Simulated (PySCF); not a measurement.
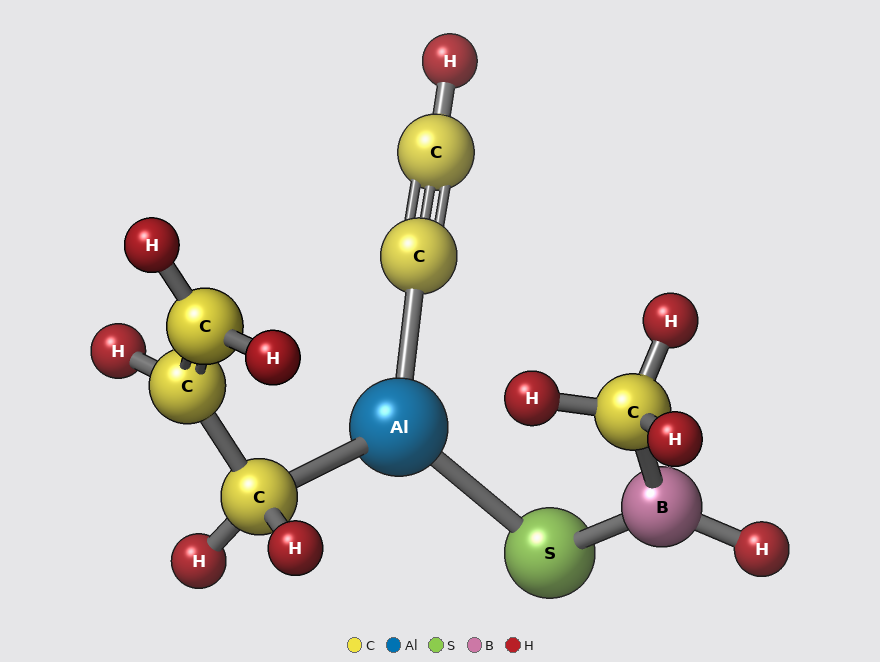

Computed geometry: GFN2-xTB optimisation. No frequency run is at hand to confirm it as a minimum. Method: PBE0/pcSseg-1, gas phase (PySCF 2.14.0).

Predict the main results.

The species is C₆H₁₀AlBS (`C#[C][Al]([CH2]C=C)[S]BC`).
- dipole moment: 1.84 D
- HOMO energy (Kohn–Sham orbital): −6.88 eV
- LUMO energy (Kohn–Sham orbital): −1.63 eV
- HOMO–LUMO gap: 5.25 eV

The geometry is semi-empirical. Around Al, B such bond lengths and angles can be off by a tenth of an ångström or more and by several degrees, and values that hang on the shape move with them.

Run time: the PBE0/pcSseg-1 NMR shielding run behind this (19 atoms in its input) took 84 s of wall time on one thread of Arm Neoverse N1, with a peak memory of 1 GiB. The host was shared with other jobs.
